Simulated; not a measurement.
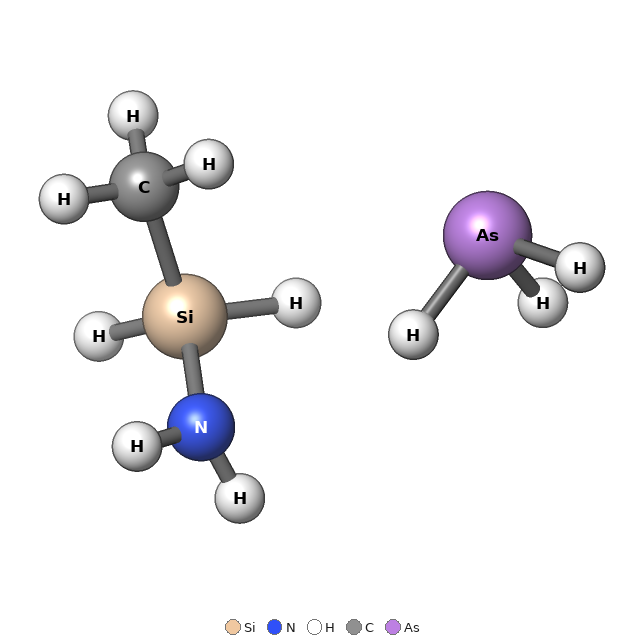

The picture shows a molecular structure as a ball-and-stick model. Every bond is drawn as one stick, whatever its order.

The geometry was computed by an optimisation with PBE0-D4/def2-TZVP.

Describe the molecule.

Formula CH₁₀AsNSi. Judged by distances it falls into 2 fragments: CH7NSi, AsH3. The point group is C1. Coordination, clear cases only: 1 Si tetrahedral; 1 C tetrahedral; 1 As trigonal pyramidal.

The PBE0-D4/def2-TZVP run behind this (14 atoms in its input) took 81 s (wall time) on 8 threads of Arm Neoverse V2. The host was shared with other jobs. The program was a development build.
